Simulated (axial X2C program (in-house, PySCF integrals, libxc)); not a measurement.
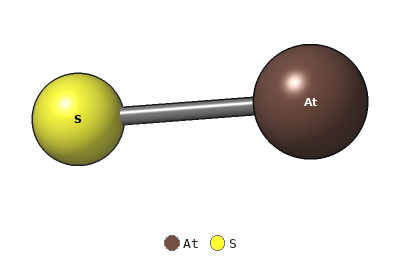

The molecule at the reference distance of 2.530 Å.

**AtS: relativistic diatomic calculation**

- system: AtS. The reference is closed-shell AtS⁻; the roots are the vertical energies to take an electron from it, which leaves states of AtS. The distance is the PBE0 minimum at charge −1.
- method: EOM-IP-CCSD, two-component X2C with atomic mean-field Coulomb and Gaunt terms, At dyall-acv3z, S dyall-av3z (cores contracted) (axial X2C program (in-house, PySCF integrals, libxc))

**Input file**
```
{"zs": [85, 16], "q": 0, "bas": ["dyall-acv3z", "dyall-av3z"], "r0": 2.5, "eom": "ip", "rq": -1, "thr": -1.0, "nmax": 95, "grid": [1, 0.96, 1.045, 0.92, 1.09, 1.15]}
```

The line is the task of a batch: nuclear charges, charge, bases, a first guess of the distance and further settings. This report covers the levels named above. The log is that of the reference distance 2.53 Å.

Hardware: 1 thread of Arm Neoverse V1, 24 GiB of memory available, shared host.

The run was one of a batch that the task file lists, launched with:
```bash
python <driver script> task.json out
```

**Output**
```
two-component X2C + atomic mean field  HF
basis functions 226  fitting functions 1224  grid points 5084
iter        total energy     max residual
   1     -23275.216798159     3.02e+01
   2     -23277.009513897     2.83e-02
   3     -23277.014765564     8.27e-03
   4     -23277.015802521     1.57e-03
   5     -23277.015865545     3.50e-04
   6     -23277.015880512     2.35e-04
   7     -23277.015887154     9.19e-05
   8     -23277.015889071     6.32e-05
   9     -23277.015889853     4.00e-05
  10     -23277.015890119     2.62e-05
  11     -23277.015890232     1.27e-05
  12     -23277.015890264     2.30e-06
  13     -23277.015890266     4.14e-07
converged
one-electron -32346.02163252  Coulomb 9247.78758732  exact exchange -440.20961573  xc functional 0.00000000  nuclear repulsion 284.45889599  atomic mean-field constant -23.03112531
correlated 14  virtual 262  natural virtual 92  E(MP2) -0.315248945  MP2 remainder -0.016557275
iter   CCSD correlation   residual
   1     -0.315192839   1.23e-01
   2     -0.323864901   4.33e-02
   3     -0.325117176   1.45e-02
   4     -0.325152436   4.84e-03
   5     -0.325163231   1.67e-03
   6     -0.325162484   8.25e-04
   7     -0.325162525   4.76e-04
   8     -0.325165930   2.91e-04
   9     -0.325162991   1.62e-04
  10     -0.325164014   6.85e-05
  11     -0.325163669   2.18e-05
  12     -0.325163929   8.66e-06
  13     -0.325163907   3.24e-06
  14     -0.325163922   1.25e-06
(T) -0.015549585059451063  T1 0.0162  D1 0.0315  max T2 0.099
EOM-IP-CCSD roots
2*Omega      energy/Eh   energy/eV  one-particle weight
    1       0.10205249      2.7770      0.917
    1       0.18516925      5.0387      0.936
    1       0.26655175      7.2532      0.001
    1       0.27314076      7.4325      0.903
    3       0.08762244      2.3843      0.929
    3       0.16650721      4.5309      0.925
    3       0.27312885      7.4322      0.001
    5       0.28976494      7.8849      0.000
```

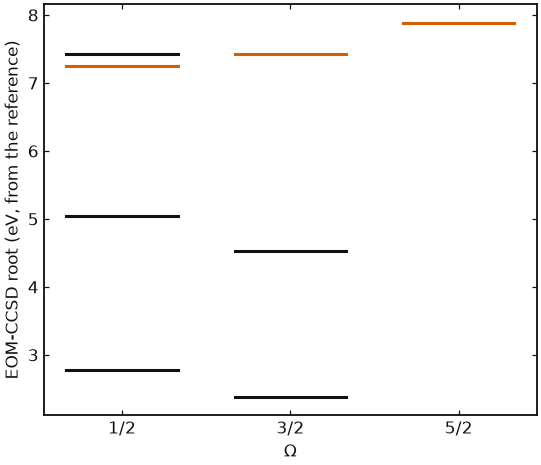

EOM-CCSD roots by Ω at 2.53 Å; roots whose one-particle weight is under 0.8 have the second colour. The lowest has Ω = 3/2 and lies at 2.384 eV, with one-particle weight 0.93. 3 of the 8 roots are less well described at this level.

**Key numbers**

| quantity | value |
| --- | --- |
| outcome | converged |
| HF energy of the reference AtS⁻ | −23277.01589 hartree |
| MP2 energy of the reference AtS⁻ | −23277.33114 hartree |
| CCSD energy of the reference AtS⁻ (with the MP2 share of the virtual spinors left out of the coupled-cluster step) | −23277.35761 hartree |
| CCSD(T) energy of the reference AtS⁻ | −23277.37316 hartree |
| T1 diagnostic (spinor form; for a closed shell √2 times the usual value) | 0.016 |
| wall time | 9.9 s |
| peak memory | 0.92 GiB |
